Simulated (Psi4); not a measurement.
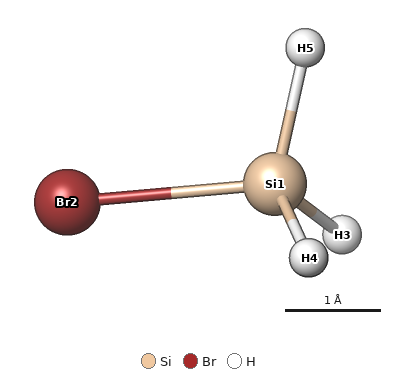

**Figure 1.** The input geometry (ball-and-stick view, seen at a tilt; atoms are numbered from 1 in the order of the input). Bond lengths as drawn: Br–Si 2.22 Å and H–Si 1.48 Å.

# Run report: SiH3Br (charge +1), energy and gradient calculation

- system: SiH3Br, charge +1, multiplicity 2
- method: PBE/def2-TZVP, UKS (Psi4 1.11)

The run did not end well. The geometry is that of the parent species in another charge or spin state. The geometry comes from this level: PBE0-D4/def2-TZVP.

### The input (input.in)
```
memory 2200 MB

molecule m {
  1 2
  Si    -0.27858343     0.10601364    -0.08167396
  Br     3.50170030    -1.33250258     1.02659372
  H     -2.01170795    -0.19874250     2.09353309
  H     -1.18211818    -1.38205120    -2.27196103
  H     -0.02930965     2.80730154    -0.76649181
  units bohr
  symmetry c1
}

set basis def2-TZVP
set reference uks
set puream true
set e_convergence 1e-09
set d_convergence 1e-06
set scf_type pk
set dft_radial_points 99
set dft_spherical_points 590
set maxiter 150
set level_shift 0.3
set level_shift_cutoff 1e-09

result, w = gradient('pbe', return_wfn=True)
oeprop(w, 'DIPOLE', 'QUADRUPOLE', 'WIBERG_LOWDIN_INDICES', title='PBE')
```

Run on 1 thread of Intel Xeon @ 2.50GHz (Skylake/Cascade Lake), 176 GiB of memory available, shared host.

Launched with:
```bash
psi4 -n 1 input.in input.out
```

### Log
```
Psi4 1.11 release

gradient() will perform analytic gradient computation.

   => Loading Basis Set <=

    Name: DEF2-TZVP
    Role: ORBITAL
    Keyword: BASIS

         ---------------------------------------------------------
                                   SCF
                              UKS Reference
                        1 Threads,   2098 MiB Core
         ---------------------------------------------------------

  ==> Geometry <==

    Molecular point group: c1
    Full point group: C1

    Geometry (in Bohr), charge = 1, multiplicity = 2:

       Center              X                  Y                   Z               Mass
    ------------   -----------------  -----------------  -----------------  -----------------
         SI          -2.692240129744     1.024481665070    -0.789285511594    27.976926534650
         BR           1.088043600256    -0.414034554930     0.318982168406    78.918337600000
         H           -4.425364649744     0.719725525070     1.385921538406     1.007825032230
         H           -3.595774879744    -0.463583174930    -2.979572581594     1.007825032230
         H           -2.442966349744     3.725769565070    -1.474103361594     1.007825032230

  Running in c1 symmetry.

  Rotational constants: A =      2.82476  B =      0.14317  C =      0.14317 [cm^-1]
  Rotational constants: A =  84684.03225  B =   4292.02414  C =   4292.02330 [MHz]
  Nuclear repulsion =  150.830234156894988

  Charge       = 1
  Multiplicity = 2
  Electrons    = 51
  Nalpha       = 26
  Nbeta        = 25

  ==> Algorithm <==

  SCF Algorithm Type is PK.
  DIIS enabled.
  MOM disabled.
  Fractional occupation disabled.
  Guess Type is SAD.
  Energy threshold   = 1.00e-09
  Density threshold  = 1.00e-06
  Integral threshold = 1.00e-12

  ==> Primary Basis <==

  Basis Set: DEF2-TZVP
    Blend: DEF2-TZVP
    Number of shells: 41
    Number of basis functions: 103
    Number of Cartesian functions: 115
    Spherical Harmonics?: true
    Max angular momentum: 3

  ==> DFT Potential <==

   => LibXC <=

    Version 7.1.2

   => Composite Functional: PBE <=

    PBE GGA Exchange-Correlation Functional

    Deriv               =              1
    GGA                 =           TRUE
    Meta                =          FALSE

    Exchange Hybrid     =          FALSE
    MP2 Hybrid          =          FALSE

   => Exchange Functionals <=

    1.0000     XC_GGA_X_PBE

   => Correlation Functionals <=

    1.0000     XC_GGA_C_PBE

   => LibXC Density Thresholds  <==

    XC_GGA_C_PBE:  1.00E-12
    XC_GGA_X_PBE:  1.00E-15

   => Molecular Quadrature <=

    Radial Scheme          =       TREUTLER
    Pruning Scheme         =           NONE
    Nuclear Scheme         =       TREUTLER

    Blocking Scheme        =         OCTREE
    BS radius alpha        =              1
    Pruning alpha          =              1
    Radial Points          =             99
    Spherical Points       =            590
    Total Points           =         277429
    Total Blocks           =           2069
    Max Points             =            256
    Max Functions          =            102
    Weights Tolerance      =       1.00E-15

  ==> Integral Setup <==

  Using in-core PK algorithm.
   Calculation information:
      Number of atoms:                   5
      Number of AO shells:              41
      Number of primitives:             84
      Number of atomic orbitals:       115
      Number of basis functions:       103

      Integral cutoff                 1.00e-12
      Number of threads:                 1

  Performing in-core PK
  Using 28692092 doubles for integral storage.
  We computed 334297 shell quartets total.
  Whereas there are 371091 unique shell quartets.

  ==> DiskJK: Disk-Based J/K Matrices <==

    J tasked:                  Yes
    K tasked:                   No
    wK tasked:                  No
    Memory [MiB]:              915
    Schwarz Cutoff:          1E-12

  Cached 100.0% of DFT collocation blocks in 0.642 [GiB].

  Minimum eigenvalue in the overlap matrix is 4.8686035280E-03.
  Reciprocal condition number of the overlap matrix is 9.9961120973E-04.
    Using symmetric orthogonalization.

  ==> Pre-Iterations <==

  SCF Guess: Superposition of Atomic Densities via on-the-fly atomic UHF (no occupation information).

   -------------------------
    Irrep   Nso     Nmo
   -------------------------
     A        103     103
   -------------------------
    Total     103     103
   -------------------------

  ==> Iterations <==

                        Total Energy        Delta E     RMS |[F,P]|

   @UKS iter SAD: -2863.34045020368376   -2.86334e+03   0.00000e+00
   @UKS iter   1: -2864.25114865283740   -9.10698e-01   1.45390e-02 DIIS/ADIIS/SHIFT
   @UKS iter   2: -2864.41431824471465   -1.63170e-01   1.12852e-02 DIIS/ADIIS/SHIFT
   @UKS iter   3: -2864.55266084633422   -1.38343e-01   7.64447e-04 DIIS/ADIIS/SHIFT
   @UKS iter   4: -2864.55682455528995   -4.16371e-03   3.01169e-04 DIIS/ADIIS/SHIFT
   @UKS iter   5: -2864.55795528822728   -1.13073e-03   1.38094e-04 DIIS/ADIIS/SHIFT
   @UKS iter   6: -2864.55829250913030   -3.37221e-04   8.05525e-05 DIIS/SHIFT
   @UKS iter   7: -2864.55845695895232   -1.64450e-04   4.07965e-05 DIIS/SHIFT
   @UKS iter   8: -2864.55852862574284   -7.16668e-05   2.89705e-05 DIIS/SHIFT
   @UKS iter   9: -2864.55855992291890   -3.12972e-05   2.98767e-05 DIIS/SHIFT
[... 131 lines of further cycles ...]
   @UKS iter 141: -2864.55861573122456   -1.89544e-07   5.09998e-06 DIIS/SHIFT
   @UKS iter 142: -2864.55861590550467   -1.74280e-07   2.85389e-06 DIIS/SHIFT
   @UKS iter 143: -2864.55861589690994    8.59472e-09   3.69790e-06 DIIS/SHIFT
   @UKS iter 144: -2864.55861603028825   -1.33378e-07   9.77037e-07 DIIS/SHIFT
   @UKS iter 145: -2864.55861606306826   -3.27800e-08   8.31664e-07 DIIS/SHIFT
   @UKS iter 146: -2864.55861609450130   -3.14330e-08   7.70569e-07 DIIS/SHIFT
   @UKS iter 147: -2864.55861609081148    3.68982e-09   2.28225e-06 DIIS/SHIFT
   @UKS iter 148: -2864.55861611513183   -2.43203e-08   2.25226e-06 DIIS/SHIFT
   @UKS iter 149: -2864.55861617407572   -5.89439e-08   9.13417e-07 DIIS/SHIFT
   @UKS iter 150: -2864.55861619871894   -2.46432e-08   1.12615e-06 DIIS/SHIFT

PsiException: Could not converge SCF iterations in 150 iterations.

  Failed to converge.

psi4.driver.p4util.exceptions.SCFConvergenceError: Could not converge SCF iterations in 150 iterations.

Printing out the relevant lines from the Psithon --> Python processed input file:
    core.set_global_option("DFT_RADIAL_POINTS", 99)
    core.set_global_option("DFT_SPHERICAL_POINTS", 590)
    core.set_global_option("MAXITER", 150)
    core.set_global_option("LEVEL_SHIFT", 0.3)
    core.set_global_option("LEVEL_SHIFT_CUTOFF", 1e-09)
--> result, w = gradient('pbe', return_wfn=True)
    oeprop(w, 'DIPOLE', 'QUADRUPOLE', 'WIBERG_LOWDIN_INDICES', title='PBE')

!-------------------------------------------------------!
!                                                       !
!  Could not converge SCF iterations in 150 iterations. !
!                                                       !
!-------------------------------------------------------!

    Psi4 run time: 0:03:30.81
```

### What the run reported

| quantity | value |
| --- | --- |
| outcome | not converged |
| wall time | 3.5 min |
| peak memory | 1.1 GiB |

### Diagnosis

The run did not converge: “Could not converge SCF iterations in 150 iterations.” Its last values are not results. Further notes kept with the run: occupations held by overlap or a lasting level shift; may not be the lowest state.
